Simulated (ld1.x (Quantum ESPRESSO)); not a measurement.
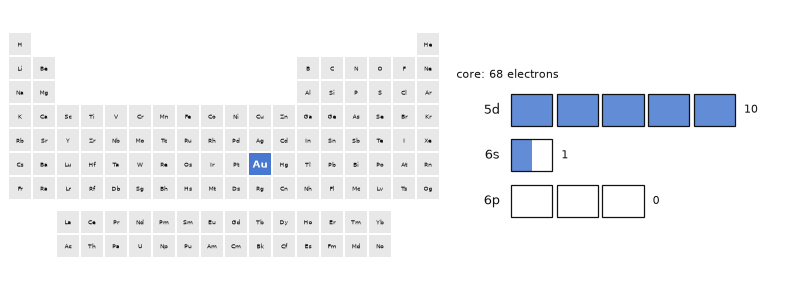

*Left, the place of gold in the periodic table; right, the valence shells of the reference configuration: a box for each of the 2l + 1 orbitals, shaded by the share of the shell that is filled, with the electron count at the right.*

# Pseudopotential generation, with input and output: Au

System: gold (Au, Z = 79), core [Xe] 4f14, reference valence 5d10 6s1 6p0, valence charge 11.
Method: PAW potential, PW91, fully relativistic, made with ld1.x (Quantum ESPRESSO) 7.5.

**Input**
```
 &input
   title='Au', zed=79., rel=2, dft='PW91', iswitch=3,
   config='[Xe] 4f14 5d10 6s1 6p0', rel_dist='average',
   nld=5, rlderiv=3.05, eminld=-3.0, emaxld=5.0, deld=0.02
 /
 &inputp
   pseudotype=3, lpaw=.true., tm=.true., lloc=-1, rcloc=2.50,
   nlcc=.false.,
   which_augfun='PSQ', rmatch_augfun_nc=.true.,
   file_pseudopw='Au.UPF', file_wfcaegen='ae.wfc', file_wfcncgen='nc.wfc', file_beta='beta', file_chi='chi', file_wfcusgen='us.wfc'
 /
6
6S  1  0   1.00   0.00  1.60  1.95  0.0
6S  1  0   0.00   3.25  1.60  1.95  0.0
6P  2  1   0.00   0.00  2.30  2.80  0.0
6P  2  1   0.00   3.50  2.30  2.80  0.0
5D  3  2  10.00   0.00  1.70  2.20  0.0
5D  3  2   0.00   0.55  1.70  2.20  0.0
 &test
   configts(1)='5d10 6s1 6p0'
 /
```

Run as:
```bash
ld1.x < Au.in > Au.out
```

**Output**
```
     Program LD1 v.7.5
 state nlj           5           2   1.5000000000000000       not converged
 state nlj           5           2   2.5000000000000000       not converged
 state nlj           5           1  0.50000000000000000       not converged
 state nlj           5           1   1.5000000000000000       not converged
 state nlj           4           3   2.5000000000000000       not converged
 state nlj           4           3   3.5000000000000000       not converged
 state nlj           5           2   1.5000000000000000       not converged
 state nlj           5           2   2.5000000000000000       not converged
 state nlj           6           0  0.50000000000000000       not converged
 state nlj           6           1  0.50000000000000000       not converged
 state nlj           6           1   1.5000000000000000       not converged
 classical turning point too close to mesh           6           1           1
 classical turning point too close to mesh           6           1          -2
 state nlj           6           1  0.50000000000000000       not converged
 state nlj           6           1   1.5000000000000000       not converged
     --------------------------- All-electron run ----------------------------

     Au
     dirac relativistic calculation

     atomic number is 79.00
     dft =PW91   lsd =0 sic =0 latt =0  beta=0.20 tr2=1.0E-14
     Exchange-correlation= PW91
                           (   1   4   2   2   0   0   0)
     mesh =1279 r(mesh) = 100.03820 a.u. xmin = -7.00 dx = 0.01250
     1 Ry =  13.60569312 eV, c = 137.03599908

     n l j   nl                  e(Ry)          e(Ha)          e(eV)
     Spin orbit split results
     1 0 0.5 1S 1( 2.00)     -5928.6197     -2964.3098    -80662.9802
     2 0 0.5 2S 1( 2.00)     -1045.1857      -522.5928    -14220.4756
     2 1 0.5 2P 1( 2.00)     -1002.1602      -501.0801    -13635.0835
     2 1 1.5 2P 1( 4.00)      -867.1875      -433.5938    -11798.6873
     3 0 0.5 3S 1( 2.00)      -246.6619      -123.3310     -3356.0062
     3 1 0.5 3P 1( 2.00)      -227.3447      -113.6724     -3093.1823
     3 1 1.5 3P 1( 4.00)      -197.5604       -98.7802     -2687.9459
     4 0 0.5 4S 1( 2.00)       -53.5333       -26.7667      -728.3582
     4 1 0.5 4P 1( 2.00)       -45.2991       -22.6495      -616.3255
     4 1 1.5 4P 1( 4.00)       -38.1549       -19.0774      -519.1234
     3 2 1.5 3D 1( 4.00)      -165.5378       -82.7689     -2252.2561
     3 2 2.5 3D 1( 6.00)      -159.1379       -79.5689     -2165.1808
     5 0 0.5 5S 1( 2.00)        -7.9542        -3.9771      -108.2222
     5 1 0.5 5P 1( 2.00)        -5.2864        -2.6432       -71.9251
     5 1 1.5 5P 1( 4.00)        -4.0729        -2.0365       -55.4152
     4 2 1.5 4D 1( 4.00)       -24.6970       -12.3485      -336.0200
     4 2 2.5 4D 1( 6.00)       -23.3670       -11.6835      -317.9236
     4 3 2.5 4F 1( 6.00)        -6.1103        -3.0551       -83.1345
     4 3 3.5 4F 1( 8.00)        -5.8301        -2.9150       -79.3221
     5 2 1.5 5D 1( 4.00)        -0.5806        -0.2903        -7.8990
     5 2 2.5 5D 1( 6.00)        -0.4683        -0.2342        -6.3717
     6 0 0.5 6S 1( 1.00)        -0.4302        -0.2151        -5.8525
     6 1 0.5 6P 1( 0.00)        -0.0903        -0.0452        -1.2292
     6 1 1.5 6P 1( 0.00)        -0.0542        -0.0271        -0.7375
     Averaged results
     1 0     1S 1( 2.00)     -5928.6197     -2964.3098    -80662.9802
     2 0     2S 1( 2.00)     -1045.1857      -522.5928    -14220.4756
     2 1     2P 1( 6.00)      -912.1784      -456.0892    -12410.8194
     3 0     3S 1( 2.00)      -246.6619      -123.3310     -3356.0062
     3 1     3P 1( 6.00)      -207.4885      -103.7442     -2823.0247
     4 0     4S 1( 2.00)       -53.5333       -26.7667      -728.3582
     4 1     4P 1( 6.00)       -40.5363       -20.2681      -551.5241
     3 2     3D 1(10.00)      -161.6978       -80.8489     -2200.0109
     5 0     5S 1( 2.00)        -7.9542        -3.9771      -108.2222
     5 1     5P 1( 6.00)        -4.4774        -2.2387       -60.9185
     4 2     4D 1(10.00)       -23.8990       -11.9495      -325.1621
     4 3     4F 1(14.00)        -5.9502        -2.9751       -80.9560
     5 2     5D 1(10.00)        -0.5132        -0.2566        -6.9826
     6 0     6S 1( 1.00)        -0.4302        -0.2151        -5.8525
     6 1     6P 1( 0.00)        -0.0663        -0.0331        -0.9014

     final scf error:  5.7E-15 reached in  40 iterations

     Etot =  -38099.830543 Ry,  -19049.915271 Ha, -518374.602402 eV

     Ekin =   43789.159636 Ry,   21894.579818 Ha,  595781.868127 eV
     Encl =  -95983.174846 Ry,  -47991.587423 Ha,-1305917.621931 eV
     Eh   =   14828.860184 Ry,    7414.430092 Ha,  201756.921023 eV
     Exc  =    -734.675516 Ry,    -367.337758 Ha,   -9995.769621 eV

     normalization and overlap integrals

     s(1S/1S) =  1.000000  <r> =   0.0169  <r2> =    0.0004  r(max) =   0.0104
     s(2S/2S) =  1.000000  <r> =   0.0704  <r2> =    0.0059  r(max) =   0.0604
     s(2P/2P) =  1.000000  <r> =   0.0580  <r2> =    0.0042  r(max) =   0.0447
     s(2P/2P) =  1.000000  <r> =   0.0665  <r2> =    0.0054  r(max) =   0.0520
     s(3S/3S) =  1.000000  <r> =   0.1833  <r2> =    0.0386  r(max) =   0.1704
     s(3P/3P) =  1.000000  <r> =   0.1736  <r2> =    0.0352  r(max) =   0.1581
     s(3P/3P) =  1.000000  <r> =   0.1893  <r2> =    0.0416  r(max) =   0.1726
     s(4S/4S) =  1.000000  <r> =   0.4069  <r2> =    0.1870  r(max) =   0.3841
     s(4P/4P) =  1.000000  <r> =   0.4094  <r2> =    0.1909  r(max) =   0.3793
     s(4P/4P) =  1.000000  <r> =   0.4434  <r2> =    0.2236  r(max) =   0.4140
     s(3D/3D) =  1.000000  <r> =   0.1648  <r2> =    0.0319  r(max) =   0.1361
     s(3D/3D) =  1.000000  <r> =   0.1696  <r2> =    0.0336  r(max) =   0.1395
     s(5S/5S) =  1.000000  <r> =   0.9276  <r2> =    0.9661  r(max) =   0.8441
     s(5P/5P) =  1.000000  <r> =   1.0037  <r2> =    1.1398  r(max) =   0.8986
     s(5P/5P) =  1.000000  <r> =   1.1036  <r2> =    1.3804  r(max) =   0.9807
     s(4D/4D) =  1.000000  <r> =   0.4519  <r2> =    0.2362  r(max) =   0.4038
     s(4D/4D) =  1.000000  <r> =   0.4631  <r2> =    0.2479  r(max) =   0.4140
     s(4F/4F) =  1.000000  <r> =   0.4952  <r2> =    0.2974  r(max) =   0.3746
     s(4F/4F) =  1.000000  <r> =   0.5022  <r2> =    0.3060  r(max) =   0.3793
     s(5D/5D) =  1.000000  <r> =   1.5707  <r2> =    2.9797  r(max) =   1.1979
     s(5D/5D) =  1.000000  <r> =   1.6570  <r2> =    3.3461  r(max) =   1.2282
     s(6S/6S) =  1.000000  <r> =   2.8641  <r2> =    9.4991  r(max) =   2.3234
     s(6P/6P) =  1.000000  <r> =   4.4316  <r2> =   23.6167  r(max) =   3.1758
     s(6P/6P) =  1.000000  <r> =   5.2157  <r2> =   32.7190  r(max) =   3.8789

     ------------------------ End of All-electron run ------------------------

     --------------------- Generating PAW atomic setup --------------------

      Generating local potential from pseudized AE potential:
      Matching radius rcloc =   2.5000

      Local pseudo, rcloc= 2.473 Estimated cut-off energy=     4.12 Ry

      Computing core charge for PAW:

       r > 1.02 : true rho core
       r < 1.02 : rho core = a sin(br)/r    a=  21.13  b=   2.45

      Integrated core pseudo-charge :  13.50

     Fully relativistic calculation: |psi|^2

     Wfc 6S LC norm =  0.99994076 SC norm =  0.00005758 missing  0.00000166
     Speed at rcutus      0.759 a.u.,  v/c =  0.005536,  (v/c)^2 =  0.00003065

     Wfc 6P LC norm =  0.99997775 SC norm =  0.00002211 missing  0.00000013
     Speed at rcutus      0.382 a.u.,  v/c =  0.002790,  (v/c)^2 =  0.00000778

     Wfc 6P LC norm =  0.99998521 SC norm =  0.00001233 missing  0.00000247
     Speed at rcutus      0.326 a.u.,  v/c =  0.002377,  (v/c)^2 =  0.00000565

     Wfc 5D LC norm =  0.99978144 SC norm =  0.00021854 missing  0.00000003
     Speed at rcutus      0.456 a.u.,  v/c =  0.003325,  (v/c)^2 =  0.00001106

     Wfc 5D LC norm =  0.99980104 SC norm =  0.00019816 missing  0.00000080
     Speed at rcutus      0.510 a.u.,  v/c =  0.003722,  (v/c)^2 =  0.00001386
      Wfc-us  6S rcutus= 1.926  Estimated cut-off energy=    32.32 Ry
      Wfc-us  6S rcutus= 1.926  Estimated cut-off energy=    16.03 Ry
      Wfc-us  6P rcutus= 2.803  Estimated cut-off energy=     9.35 Ry
      Wfc-us  6P rcutus= 2.803  Estimated cut-off energy=     9.11 Ry
      Wfc-us  6P rcutus= 2.803  Estimated cut-off energy=    19.11 Ry
      Wfc-us  6P rcutus= 2.803  Estimated cut-off energy=    17.65 Ry
      Wfc-us  5D rcutus= 2.183  Estimated cut-off energy=    24.77 Ry
      Wfc-us  5D rcutus= 2.183  Estimated cut-off energy=    24.63 Ry
      Wfc-us  5D rcutus= 2.183  Estimated cut-off energy=    40.12 Ry
      Wfc-us  5D rcutus= 2.183  Estimated cut-off energy=    37.51 Ry

     Required augmentation: PSQ   radius:    2.800000

     Q pseudized with Bessel functions
     Expected ecutrho=     146.5060 due to l1=  2   l2=  2

 %%%%%%%%%%%%%%%%%%%%%%%%%%%%%%%%%%%%%%%%%%%%%%%%%%%%%%%%%%%%%%%%%%%%%%%%%%%%%%
     Error in routine new_paw_hamiltonian (1):
     negative rho
 %%%%%%%%%%%%%%%%%%%%%%%%%%%%%%%%%%%%%%%%%%%%%%%%%%%%%%%%%%%%%%%%%%%%%%%%%%%%%%

     stopping ...
```

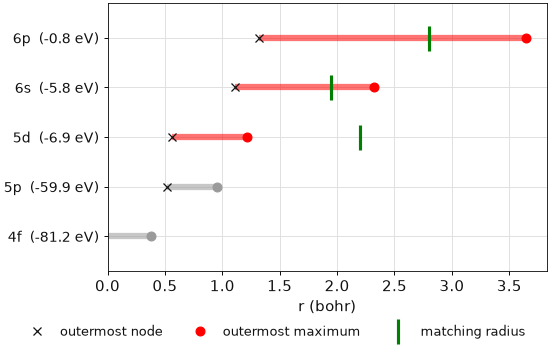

*Outer shells of the all-electron reference atom: each bar runs from the outermost node (or the nucleus) to the outermost maximum of u(r); the tick is the radius chosen for the pseudo-wave. Shells without a tick have no pseudo-wave of their own. Levels, nodes and maxima are from ld1.x, scalar-relativistic.*

- Radii against the shells: 5d: 2.20 bohr, outside the maximum; 6s: 1.95 bohr, between node and maximum; 6p: 2.80 bohr, between node and maximum.

**What the run reported**

```tsv
quantity	value
outcome	ended with an error
hardware	1 CPU thread, shared host
wall time	0.98 s
```

**What went wrong**

The generator stopped with the message “new_paw_hamiltonian: negative rho”. In words: the spherical valence density built from the smooth waves and the augmentation charge turned negative at some radius.
